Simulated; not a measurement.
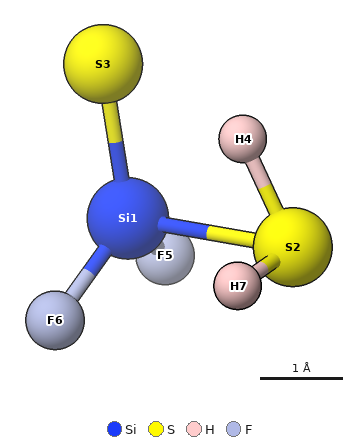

*The starting structure (ball-and-stick view, seen at a tilt; atoms are numbered from 1 in the order of the input).*

Bond lengths as drawn: F–Si 1.63 Å, H–S 1.37 to 1.47 Å and S–Si 2.00 to 2.41 Å.

## SiH2S2F2: molecular dynamics (part 1 of 5)

The run: molecular dynamics of SiH2S2F2. Method and program: UKS PBE/def2-SVP.

It belongs to a series of runs on one base structure; here: dynamics from the highest image of the converged band. Figures and captions count atoms from 1; the log counts them from 0 in places.

What the program printed
```
Engine: dft, x86_64-unknown-linux-gnu
Functional definition: PBE
  parameter kappa = 0.804
  parameter beta = 0.06672455060314922
  exchange = pbe_x(kappa = kappa, mu = beta*pi^2/3)
  correlation = pbe_c(beta = beta)
1018 factors; their error is unknown
mean field evaluation 1: about -34982.5769 eV, gradient 3.2e1 eV
mean field evaluation 2: about -34969.7790 eV, gradient 6.7e1 eV
mean field evaluation 4: about -34986.2824 eV, gradient 2.5e0 eV
mean field evaluation 8: about -34986.3240 eV, gradient 2.0e-1 eV
mean field evaluation 16: about -34986.2428 eV, gradient 2.5e-4 eV
mean field -34986.24284282 eV, -1285.7207099464 hartree, gradient 3.3e-5 eV, S^2 0.000000; 0 other end points of the search recorded, 0 dependent functions left out
the calculation of the forces begins
reference -34986.24286963 eV, -1285.7207109317 hartree; 33, 33 occupied and 59, 59 virtual orbitals, 1018 factors
md step     0: t =     0.00 fs  T =   100.0 K  F+E_penalty+E_count = -34986.24284282 eV  E_kin = 0.064630 eV  conserved = -34986.17821282 eV  (31 SCF iters)
these checks for a lower state are left out or cut short: starts, cluster_reference, orbital_swaps, neighbouring_geometries, increment
1018 factors; their error is unknown
mean field -34986.24229334 eV, -1285.7206897533 hartree, gradient 1.5e-5 eV, S^2 0.000000; 0 other end points of the search recorded, 0 dependent functions left out
the calculation of the forces begins
reference -34986.24232015 eV, -1285.7206907386 hartree; 33, 33 occupied and 59, 59 virtual orbitals, 1018 factors
md step     1: t =     0.50 fs  T =    99.2 K  F+E_penalty+E_count = -34986.24229334 eV  E_kin = 0.064088 eV  conserved = -34986.17820556 eV  (27 SCF iters)
[... from here on the SCF iterations and repeated set-up lines of each step are left out, up to the last step ...]
md step     2: t =     1.00 fs  T =    96.8 K  F+E_penalty+E_count = -34986.24075235 eV  E_kin = 0.062564 eV  conserved = -34986.17818837 eV  (26 SCF iters)
md step     3: t =     1.50 fs  T =    93.3 K  F+E_penalty+E_count = -34986.23848713 eV  E_kin = 0.060322 eV  conserved = -34986.17816538 eV  (26 SCF iters)
md step     4: t =     2.00 fs  T =    89.3 K  F+E_penalty+E_count = -34986.23585874 eV  E_kin = 0.057717 eV  conserved = -34986.17814155 eV  (26 SCF iters)
md step     5: t =     2.50 fs  T =    85.3 K  F+E_penalty+E_count = -34986.23324388 eV  E_kin = 0.055122 eV  conserved = -34986.17812141 eV  (26 SCF iters)
md step     6: t =     3.00 fs  T =    81.8 K  F+E_penalty+E_count = -34986.23096198 eV  E_kin = 0.052853 eV  conserved = -34986.17810848 eV  (25 SCF iters)
md step     7: t =     3.50 fs  T =    79.1 K  F+E_penalty+E_count = -34986.22921848 eV  E_kin = 0.051114 eV  conserved = -34986.17810479 eV  (25 SCF iters)
md step     8: t =     4.00 fs  T =    77.3 K  F+E_penalty+E_count = -34986.22807227 eV  E_kin = 0.049962 eV  conserved = -34986.17811066 eV  (26 SCF iters)
md step     9: t =     4.50 fs  T =    76.3 K  F+E_penalty+E_count = -34986.22743042 eV  E_kin = 0.049306 eV  conserved = -34986.17812470 eV  (25 SCF iters)
md step    10: t =     5.00 fs  T =    75.7 K  F+E_penalty+E_count = -34986.22707075 eV  E_kin = 0.048927 eV  conserved = -34986.17814395 eV  (26 SCF iters)
md step    11: t =     5.50 fs  T =    75.1 K  F+E_penalty+E_count = -34986.22668979 eV  E_kin = 0.048526 eV  conserved = -34986.17816420 eV  (26 SCF iters)
md step    12: t =     6.00 fs  T =    73.9 K  F+E_penalty+E_count = -34986.22597025 eV  E_kin = 0.047790 eV  conserved = -34986.17818075 eV  (26 SCF iters)
md step    13: t =     6.50 fs  T =    71.9 K  F+E_penalty+E_count = -34986.22465702 eV  E_kin = 0.046468 eV  conserved = -34986.17818888 eV  (26 SCF iters)
md step    14: t =     7.00 fs  T =    68.8 K  F+E_penalty+E_count = -34986.22262870 eV  E_kin = 0.044443 eV  conserved = -34986.17818573 eV  (26 SCF iters)
md step    15: t =     7.50 fs  T =    64.6 K  F+E_penalty+E_count = -34986.21994387 eV  E_kin = 0.041773 eV  conserved = -34986.17817049 eV  (27 SCF iters)
md step    16: t =     8.00 fs  T =    59.9 K  F+E_penalty+E_count = -34986.21684878 eV  E_kin = 0.038703 eV  conserved = -34986.17814594 eV  (25 SCF iters)
md step    17: t =     8.50 fs  T =    55.1 K  F+E_penalty+E_count = -34986.21373369 eV  E_kin = 0.035616 eV  conserved = -34986.17811771 eV  (25 SCF iters)
md step    18: t =     9.00 fs  T =    51.0 K  F+E_penalty+E_count = -34986.21104406 eV  E_kin = 0.032951 eV  conserved = -34986.17809310 eV  (26 SCF iters)
md step    19: t =     9.50 fs  T =    48.1 K  F+E_penalty+E_count = -34986.20916671 eV  E_kin = 0.031088 eV  conserved = -34986.17807886 eV  (25 SCF iters)
md step    20: t =    10.00 fs  T =    46.8 K  F+E_penalty+E_count = -34986.20832454 eV  E_kin = 0.030245 eV  conserved = -34986.17807908 eV  (25 SCF iters)
md step    21: t =    10.50 fs  T =    47.1 K  F+E_penalty+E_count = -34986.20851421 eV  E_kin = 0.030421 eV  conserved = -34986.17809355 eV  (25 SCF iters)
md step    22: t =    11.00 fs  T =    48.6 K  F+E_penalty+E_count = -34986.20950892 eV  E_kin = 0.031391 eV  conserved = -34986.17811795 eV  (26 SCF iters)
md step    23: t =    11.50 fs  T =    50.7 K  F+E_penalty+E_count = -34986.21092517 eV  E_kin = 0.032780 eV  conserved = -34986.17814554 eV  (32 SCF iters)
md step    24: t =    12.00 fs  T =    52.9 K  F+E_penalty+E_count = -34986.21232953 eV  E_kin = 0.034161 eV  conserved = -34986.17816868 eV  (26 SCF iters)
md step    25: t =    12.50 fs  T =    54.4 K  F+E_penalty+E_count = -34986.21335290 eV  E_kin = 0.035171 eV  conserved = -34986.17818216 eV  (26 SCF iters)
md step    26: t =    13.00 fs  T =    55.1 K  F+E_penalty+E_count = -34986.21377586 eV  E_kin = 0.035592 eV  conserved = -34986.17818351 eV  (26 SCF iters)
md step    27: t =    13.50 fs  T =    54.8 K  F+E_penalty+E_count = -34986.21356850 eV  E_kin = 0.035395 eV  conserved = -34986.17817352 eV  (26 SCF iters)
md step    28: t =    14.00 fs  T =    53.7 K  F+E_penalty+E_count = -34986.21288019 eV  E_kin = 0.034725 eV  conserved = -34986.17815544 eV  (26 SCF iters)
md step    29: t =    14.50 fs  T =    52.4 K  F+E_penalty+E_count = -34986.21199022 eV  E_kin = 0.033856 eV  conserved = -34986.17813383 eV  (26 SCF iters)
md step    30: t =    15.00 fs  T =    51.2 K  F+E_penalty+E_count = -34986.21123585 eV  E_kin = 0.033123 eV  conserved = -34986.17811316 eV  (27 SCF iters)
md step    31: t =    15.50 fs  T =    50.8 K  F+E_penalty+E_count = -34986.21093760 eV  E_kin = 0.032839 eV  conserved = -34986.17809818 eV  (26 SCF iters)
md step    32: t =    16.00 fs  T =    51.4 K  F+E_penalty+E_count = -34986.21133124 eV  E_kin = 0.033240 eV  conserved = -34986.17809143 eV  (26 SCF iters)
md step    33: t =    16.50 fs  T =    53.3 K  F+E_penalty+E_count = -34986.21252295 eV  E_kin = 0.034429 eV  conserved = -34986.17809419 eV  (27 SCF iters)
md step    34: t =    17.00 fs  T =    56.3 K  F+E_penalty+E_count = -34986.21446818 eV  E_kin = 0.036362 eV  conserved = -34986.17810574 eV  (27 SCF iters)
md step    35: t =    17.50 fs  T =    60.1 K  F+E_penalty+E_count = -34986.21698004 eV  E_kin = 0.038856 eV  conserved = -34986.17812446 eV  (25 SCF iters)
md step    36: t =    18.00 fs  T =    64.4 K  F+E_penalty+E_count = -34986.21976167 eV  E_kin = 0.041616 eV  conserved = -34986.17814608 eV  (26 SCF iters)
md step    37: t =    18.50 fs  T =    68.5 K  F+E_penalty+E_count = -34986.22246676 eV  E_kin = 0.044300 eV  conserved = -34986.17816687 eV  (26 SCF iters)
md step    38: t =    19.00 fs  T =    72.1 K  F+E_penalty+E_count = -34986.22477015 eV  E_kin = 0.046589 eV  conserved = -34986.17818152 eV  (28 SCF iters)
md step    39: t =    19.50 fs  T =    74.7 K  F+E_penalty+E_count = -34986.22644640 eV  E_kin = 0.048261 eV  conserved = -34986.17818590 eV  (28 SCF iters)
md step    40: t =    20.00 fs  T =    76.2 K  F+E_penalty+E_count = -34986.22743350 eV  E_kin = 0.049256 eV  conserved = -34986.17817779 eV  (28 SCF iters)
md step    41: t =    20.50 fs  T =    76.9 K  F+E_penalty+E_count = -34986.22786589 eV  E_kin = 0.049708 eV  conserved = -34986.17815787 eV  (28 SCF iters)
md step    42: t =    21.00 fs  T =    77.3 K  F+E_penalty+E_count = -34986.22806205 eV  E_kin = 0.049932 eV  conserved = -34986.17813004 eV  (28 SCF iters)
md step    43: t =    21.50 fs  T =    77.9 K  F+E_penalty+E_count = -34986.22846229 eV  E_kin = 0.050361 eV  conserved = -34986.17810118 eV  (28 SCF iters)
md step    44: t =    22.00 fs  T =    79.6 K  F+E_penalty+E_count = -34986.22952537 eV  E_kin = 0.051448 eV  conserved = -34986.17807758 eV  (28 SCF iters)
md step    45: t =    22.50 fs  T =    82.9 K  F+E_penalty+E_count = -34986.23161821 eV  E_kin = 0.053552 eV  conserved = -34986.17806582 eV  (28 SCF iters)
md step    46: t =    23.00 fs  T =    88.0 K  F+E_penalty+E_count = -34986.23492374 eV  E_kin = 0.056855 eV  conserved = -34986.17806825 eV  (28 SCF iters)
md step    47: t =    23.50 fs  T =    94.9 K  F+E_penalty+E_count = -34986.23940619 eV  E_kin = 0.061324 eV  conserved = -34986.17808223 eV  (30 SCF iters)
md step    48: t =    24.00 fs  T =   103.3 K  F+E_penalty+E_count = -34986.24484539 eV  E_kin = 0.066743 eV  conserved = -34986.17810217 eV  (27 SCF iters)
md step    49: t =    24.50 fs  T =   112.6 K  F+E_penalty+E_count = -34986.25092607 eV  E_kin = 0.072805 eV  conserved = -34986.17812058 eV  (28 SCF iters)
md step    50: t =    25.00 fs  T =   122.6 K  F+E_penalty+E_count = -34986.25735521 eV  E_kin = 0.079225 eV  conserved = -34986.17813051 eV  (28 SCF iters)
md step    51: t =    25.50 fs  T =   132.8 K  F+E_penalty+E_count = -34986.26397113 eV  E_kin = 0.085844 eV  conserved = -34986.17812756 eV  (28 SCF iters)
md step    52: t =    26.00 fs  T =   143.4 K  F+E_penalty+E_count = -34986.27081452 eV  E_kin = 0.092705 eV  conserved = -34986.17810997 eV  (28 SCF iters)
md step    53: t =    26.50 fs  T =   154.8 K  F+E_penalty+E_count = -34986.27815227 eV  E_kin = 0.100072 eV  conserved = -34986.17808016 eV  (28 SCF iters)
md step    54: t =    27.00 fs  T =   167.7 K  F+E_penalty+E_count = -34986.28645069 eV  E_kin = 0.108409 eV  conserved = -34986.17804165 eV  (28 SCF iters)
md step    55: t =    27.50 fs  T =   183.1 K  F+E_penalty+E_count = -34986.29631835 eV  E_kin = 0.118319 eV  conserved = -34986.17799893 eV  (27 SCF iters)
md step    56: t =    28.00 fs  T =   201.9 K  F+E_penalty+E_count = -34986.30843230 eV  E_kin = 0.130475 eV  conserved = -34986.17795751 eV  (27 SCF iters)
md step    57: t =    28.50 fs  T =   225.2 K  F+E_penalty+E_count = -34986.32346011 eV  E_kin = 0.145538 eV  conserved = -34986.17792166 eV  (27 SCF iters)
md step    58: t =    29.00 fs  T =   253.9 K  F+E_penalty+E_count = -34986.34199215 eV  E_kin = 0.164097 eV  conserved = -34986.17789536 eV  (27 SCF iters)
md step    59: t =    29.50 fs  T =   288.7 K  F+E_penalty+E_count = -34986.36448304 eV  E_kin = 0.186601 eV  conserved = -34986.17788242 eV  (26 SCF iters)
md step    60: t =    30.00 fs  T =   330.1 K  F+E_penalty+E_count = -34986.39120040 eV  E_kin = 0.213313 eV  conserved = -34986.17788722 eV  (27 SCF iters)
md step    61: t =    30.50 fs  T =   377.9 K  F+E_penalty+E_count = -34986.42217132 eV  E_kin = 0.244256 eV  conserved = -34986.17791568 eV  (27 SCF iters)
md step    62: t =    31.00 fs  T =   431.9 K  F+E_penalty+E_count = -34986.45711160 eV  E_kin = 0.279135 eV  conserved = -34986.17797650 eV  (27 SCF iters)
md step    63: t =    31.50 fs  T =   490.8 K  F+E_penalty+E_count = -34986.49531795 eV  E_kin = 0.317236 eV  conserved = -34986.17808234 eV  (27 SCF iters)
md step    64: t =    32.00 fs  T =   552.8 K  F+E_penalty+E_count = -34986.53550764 eV  E_kin = 0.357256 eV  conserved = -34986.17825117 eV  (27 SCF iters)
md step    65: t =    32.50 fs  T =   614.4 K  F+E_penalty+E_count = -34986.57560580 eV  E_kin = 0.397105 eV  conserved = -34986.17850051 eV  (27 SCF iters)
md step    66: t =    33.00 fs  T =   671.1 K  F+E_penalty+E_count = -34986.61254812 eV  E_kin = 0.433710 eV  conserved = -34986.17883774 eV  (27 SCF iters)
md step    67: t =    33.50 fs  T =   716.4 K  F+E_penalty+E_count = -34986.64225675 eV  E_kin = 0.463019 eV  conserved = -34986.17923745 eV  (27 SCF iters)
md step    68: t =    34.00 fs  T =   743.5 K  F+E_penalty+E_count = -34986.66011192 eV  E_kin = 0.480502 eV  conserved = -34986.17960991 eV  (27 SCF iters)
md step    69: t =    34.50 fs  T =   746.7 K  F+E_penalty+E_count = -34986.66234232 eV  E_kin = 0.482560 eV  conserved = -34986.17978215 eV  (27 SCF iters)
md step    70: t =    35.00 fs  T =   725.7 K  F+E_penalty+E_count = -34986.64852662 eV  E_kin = 0.468989 eV  conserved = -34986.17953771 eV  (30 SCF iters)
md step    71: t =    35.50 fs  T =   689.7 K  F+E_penalty+E_count = -34986.62451724 eV  E_kin = 0.445757 eV  conserved = -34986.17875992 eV  (27 SCF iters)
md step    72: t =    36.00 fs  T =   659.2 K  F+E_penalty+E_count = -34986.60366282 eV  E_kin = 0.426022 eV  conserved = -34986.17764061 eV  (26 SCF iters)
md step    73: t =    36.50 fs  T =   660.4 K  F+E_penalty+E_count = -34986.60353429 eV  E_kin = 0.426797 eV  conserved = -34986.17673714 eV  (26 SCF iters)
md step    74: t =    37.00 fs  T =   713.3 K  F+E_penalty+E_count = -34986.63769374 eV  E_kin = 0.461033 eV  conserved = -34986.17666111 eV  (26 SCF iters)
md step    75: t =    37.50 fs  T =   819.3 K  F+E_penalty+E_count = -34986.70706593 eV  E_kin = 0.529495 eV  conserved = -34986.17757102 eV  (26 SCF iters)
md step    76: t =    38.00 fs  T =   957.5 K  F+E_penalty+E_count = -34986.79785191 eV  E_kin = 0.618845 eV  conserved = -34986.17900714 eV  (26 SCF iters)
md step    77: t =    38.50 fs  T =  1095.3 K  F+E_penalty+E_count = -34986.88816098 eV  E_kin = 0.707889 eV  conserved = -34986.18027195 eV  (26 SCF iters)
md step    78: t =    39.00 fs  T =  1202.6 K  F+E_penalty+E_count = -34986.95815864 eV  E_kin = 0.777238 eV  conserved = -34986.18092032 eV  (26 SCF iters)
md step    79: t =    39.50 fs  T =  1262.5 K  F+E_penalty+E_count = -34986.99686466 eV  E_kin = 0.815954 eV  conserved = -34986.18091092 eV  (26 SCF iters)
md step    80: t =    40.00 fs  T =  1273.0 K  F+E_penalty+E_count = -34987.00318253 eV  E_kin = 0.822731 eV  conserved = -34986.18045147 eV  (27 SCF iters)
md step    81: t =    40.50 fs  T =  1243.0 K  F+E_penalty+E_count = -34986.98311565 eV  E_kin = 0.803321 eV  conserved = -34986.17979440 eV  (28 SCF iters)
md step    82: t =    41.00 fs  T =  1186.7 K  F+E_penalty+E_count = -34986.94608175 eV  E_kin = 0.766956 eV  conserved = -34986.17912595 eV  (27 SCF iters)
md step    83: t =    41.50 fs  T =  1119.4 K  F+E_penalty+E_count = -34986.90204535 eV  E_kin = 0.723498 eV  conserved = -34986.17854689 eV  (28 SCF iters)
md step    84: t =    42.00 fs  T =  1054.9 K  F+E_penalty+E_count = -34986.85986609 eV  E_kin = 0.681772 eV  conserved = -34986.17809458 eV  (28 SCF iters)
md step    85: t =    42.50 fs  T =  1003.9 K  F+E_penalty+E_count = -34986.82659819 eV  E_kin = 0.648824 eV  conserved = -34986.17777379 eV  (28 SCF iters)
md step    86: t =    43.00 fs  T =   974.4 K  F+E_penalty+E_count = -34986.80733349 eV  E_kin = 0.629759 eV  conserved = -34986.17757469 eV  (28 SCF iters)
md step    87: t =    43.50 fs  T =   971.4 K  F+E_penalty+E_count = -34986.80528502 eV  E_kin = 0.627799 eV  conserved = -34986.17748651 eV  (26 SCF iters)
md step    88: t =    44.00 fs  T =   997.1 K  F+E_penalty+E_count = -34986.82191090 eV  E_kin = 0.644406 eV  conserved = -34986.17750539 eV  (27 SCF iters)
md step    89: t =    44.50 fs  T =  1051.1 K  F+E_penalty+E_count = -34986.85696523 eV  E_kin = 0.679329 eV  conserved = -34986.17763627 eV  (27 SCF iters)
md step    90: t =    45.00 fs  T =  1130.3 K  F+E_penalty+E_count = -34986.90842300 eV  E_kin = 0.730528 eV  conserved = -34986.17789488 eV  (27 SCF iters)
md step    91: t =    45.50 fs  T =  1228.5 K  F+E_penalty+E_count = -34986.97226192 eV  E_kin = 0.793954 eV  conserved = -34986.17830771 eV  (27 SCF iters)
md step    92: t =    46.00 fs  T =  1335.7 K  F+E_penalty+E_count = -34987.04213317 eV  E_kin = 0.863234 eV  conserved = -34986.17889929 eV  (28 SCF iters)
md step    93: t =    46.50 fs  T =  1438.0 K  F+E_penalty+E_count = -34987.10908287 eV  E_kin = 0.929407 eV  conserved = -34986.17967605 eV  (30 SCF iters)
md step    94: t =    47.00 fs  T =  1518.0 K  F+E_penalty+E_count = -34987.16164746 eV  E_kin = 0.981067 eV  conserved = -34986.18058068 eV  (26 SCF iters)
md step    95: t =    47.50 fs  T =  1555.8 K  F+E_penalty+E_count = -34987.18696804 eV  E_kin = 1.005534 eV  conserved = -34986.18143400 eV  (26 SCF iters)
md step    96: t =    48.00 fs  T =  1534.7 K  F+E_penalty+E_count = -34987.17375020 eV  E_kin = 0.991858 eV  conserved = -34986.18189263 eV  (27 SCF iters)
md step    97: t =    48.50 fs  T =  1448.3 K  F+E_penalty+E_count = -34987.11752363 eV  E_kin = 0.936011 eV  conserved = -34986.18151304 eV  (28 SCF iters)
md step    98: t =    49.00 fs  T =  1310.4 K  F+E_penalty+E_count = -34987.02694802 eV  E_kin = 0.846906 eV  conserved = -34986.18004242 eV  (28 SCF iters)
md step    99: t =    49.50 fs  T =  1158.7 K  F+E_penalty+E_count = -34986.92671948 eV  E_kin = 0.748852 eV  conserved = -34986.17786755 eV  (28 SCF iters)
md step   100: t =    50.00 fs  T =  1044.1 K  F+E_penalty+E_count = -34986.85092903 eV  E_kin = 0.674804 eV  conserved = -34986.17612499 eV  (28 SCF iters)
md step   101: t =    50.50 fs  T =  1005.9 K  F+E_penalty+E_count = -34986.82609873 eV  E_kin = 0.650135 eV  conserved = -34986.17596370 eV  (28 SCF iters)
md step   102: t =    51.00 fs  T =  1047.9 K  F+E_penalty+E_count = -34986.85470910 eV  E_kin = 0.677233 eV  conserved = -34986.17747586 eV  (27 SCF iters)
md step   103: t =    51.50 fs  T =  1136.1 K  F+E_penalty+E_count = -34986.91384300 eV  E_kin = 0.734235 eV  conserved = -34986.17960783 eV  (27 SCF iters)
md step   104: t =    52.00 fs  T =  1220.8 K  F+E_penalty+E_count = -34986.97019598 eV  E_kin = 0.789030 eV  conserved = -34986.18116625 eV  (28 SCF iters)
md step   105: t =    52.50 fs  T =  1262.7 K  F+E_penalty+E_count = -34986.99776670 eV  E_kin = 0.816110 eV  conserved = -34986.18165718 eV  (28 SCF iters)
md step   106: t =    53.00 fs  T =  1245.3 K  F+E_penalty+E_count = -34986.98608918 eV  E_kin = 0.804821 eV  conserved = -34986.18126836 eV  (28 SCF iters)
md step   107: t =    53.50 fs  T =  1172.8 K  F+E_penalty+E_count = -34986.93838667 eV  E_kin = 0.757950 eV  conserved = -34986.18043653 eV  (27 SCF iters)
md step   108: t =    54.00 fs  T =  1061.4 K  F+E_penalty+E_count = -34986.86547782 eV  E_kin = 0.685954 eV  conserved = -34986.17952411 eV  (27 SCF iters)
md step   109: t =    54.50 fs  T =   930.7 K  F+E_penalty+E_count = -34986.78027336 eV  E_kin = 0.601543 eV  conserved = -34986.17873052 eV  (28 SCF iters)
md step   110: t =    55.00 fs  T =   799.0 K  F+E_penalty+E_count = -34986.69450532 eV  E_kin = 0.516379 eV  conserved = -34986.17812593 eV  (28 SCF iters)
md step   111: t =    55.50 fs  T =   680.3 K  F+E_penalty+E_count = -34986.61739245 eV  E_kin = 0.439684 eV  conserved = -34986.17770858 eV  (28 SCF iters)
md step   112: t =    56.00 fs  T =   584.9 K  F+E_penalty+E_count = -34986.55545008 eV  E_kin = 0.377999 eV  conserved = -34986.17745097 eV  (28 SCF iters)
md step   113: t =    56.50 fs  T =   519.0 K  F+E_penalty+E_count = -34986.51278080 eV  E_kin = 0.335458 eV  conserved = -34986.17732259 eV  (28 SCF iters)
md step   114: t =    57.00 fs  T =   486.1 K  F+E_penalty+E_count = -34986.49145910 eV  E_kin = 0.314156 eV  conserved = -34986.17730293 eV  (28 SCF iters)
md step   115: t =    57.50 fs  T =   486.5 K  F+E_penalty+E_count = -34986.49180920 eV  E_kin = 0.314423 eV  conserved = -34986.17738616 eV  (29 SCF iters)
md step   116: t =    58.00 fs  T =   518.2 K  F+E_penalty+E_count = -34986.51249211 eV  E_kin = 0.334910 eV  conserved = -34986.17758232 eV  (28 SCF iters)
md step   117: t =    58.50 fs  T =   576.3 K  F+E_penalty+E_count = -34986.55038056 eV  E_kin = 0.372465 eV  conserved = -34986.17791548 eV  (28 SCF iters)
md step   118: t =    59.00 fs  T =   652.7 K  F+E_penalty+E_count = -34986.60025893 eV  E_kin = 0.421844 eV  conserved = -34986.17841478 eV  (28 SCF iters)
md step   119: t =    59.50 fs  T =   735.6 K  F+E_penalty+E_count = -34986.65449167 eV  E_kin = 0.475396 eV  conserved = -34986.17909580 eV  (27 SCF iters)
```

Time and hardware: the PBE/def2-SVP dynamics run behind this (7 atoms in its input) took 7.7 min of wall time on 2 threads of AMD EPYC 7R43 (Zen 3), with a peak memory of 0.18 GiB. The command was `dft run input.yaml --threads 2 --pin off --max-ram 3072MiB --backend cpu --events-out ev --progress --plain --runs-dir out`. The host was shared, and the program was a development build.
